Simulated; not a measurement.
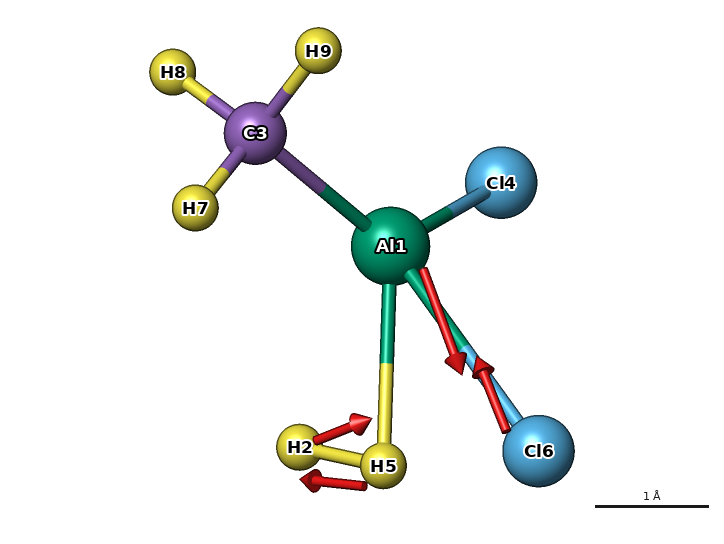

Arrows show the forces on the atoms, 0.5 Å of arrow for 1 eV/Å; forces under a tenth of the largest aren't drawn. Level of theory: PBE0-D4/def2-SVP.

Question: On which atom is the force largest, and how large is it?

Answer: On Al1: 2.18 eV/Å.

Question: Which bond do the forces act along most?

Answer: Al1–Cl6, now 2.601 Å: the forces pull its atoms together, so a first step downhill shortens it.

List the force components in the frame of the picture (x right, y up, z towards the viewer), in eV/Å.

```json
{"atom": "Al1", "Fx": "0.70", "Fy": "−1.90", "Fz": "0.82"}
{"atom": "H2", "Fx": "1.01", "Fy": "0.40", "Fz": "0.74"}
{"atom": "C3", "Fx": "0.00", "Fy": "0.00", "Fz": "0.00"}
{"atom": "Cl4", "Fx": "0.00", "Fy": "0.00", "Fz": "0.00"}
{"atom": "H5", "Fx": "−1.17", "Fy": "0.13", "Fz": "−0.95"}
{"atom": "Cl6", "Fx": "−0.54", "Fy": "1.36", "Fz": "−0.62"}
{"atom": "H7", "Fx": "0.00", "Fy": "0.00", "Fz": "0.00"}
{"atom": "H8", "Fx": "0.00", "Fy": "0.00", "Fz": "0.00"}
{"atom": "H9", "Fx": "0.00", "Fy": "0.00", "Fz": "−0.01"}
```

The PBE0-D4/def2-SVP run behind this (9 atoms in its input) took 33 s of wall time on 4 threads of Arm Neoverse V2. The command was `dft run in.yaml --threads 4 --pin off --events-out ev --progress --plain --max-ram 9574MiB`. The host was shared, so the time is rough. The program was a development build.
